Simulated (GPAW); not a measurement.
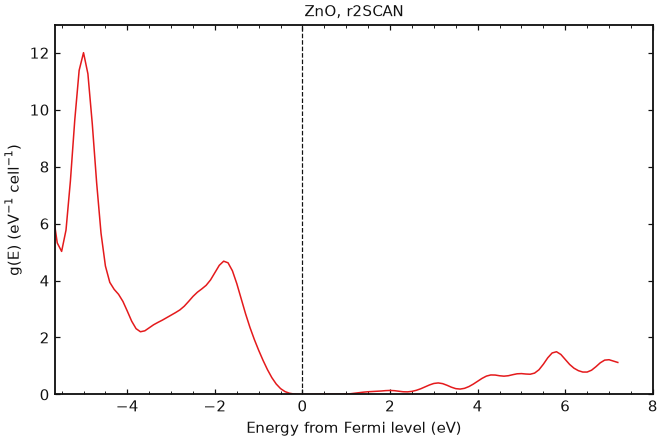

Density of states. Energies are counted from the Fermi level. The DOS curve is built from the levels of the k mesh with Gaussians 0.55 eV wide, which also blur the band edges; ripples of that width can come from the mesh.

Structure: wurtzite ZnO, space group P6_3mc (No. 186), 4 atoms in the cell; a = 3.249 Å, c = 5.204 Å (hexagonal axes).

Method: r2SCAN, GPAW PAW data sets (gpaw-data 1.2.1), no spin polarisation, no spin-orbit coupling, 8×8×5 k mesh, 600 eV cutoff (GPAW).

Question: Is there a gap at the Fermi level, and how wide?

Answer: There is a gap; over the k points computed it is 1.23 eV (direct to within 0.02 eV).

Question: Where is the tallest peak of the filled states in the window?

Answer: Within the window shown, the tallest peak of the filled states lies 4.3 eV under the valence-band top, at about 12 states per eV and cell.

The PAW data sets were made with another functional. LDA, GGA and most meta-GGA functionals understate gaps. The cell is at −5 GPa in this functional.

Time and hardware: the r2SCAN band structure behind this (4 atoms in its input) needed 3.8 min of wall time on one thread of Arm Neoverse V1. The host was shared, so the time is rough.
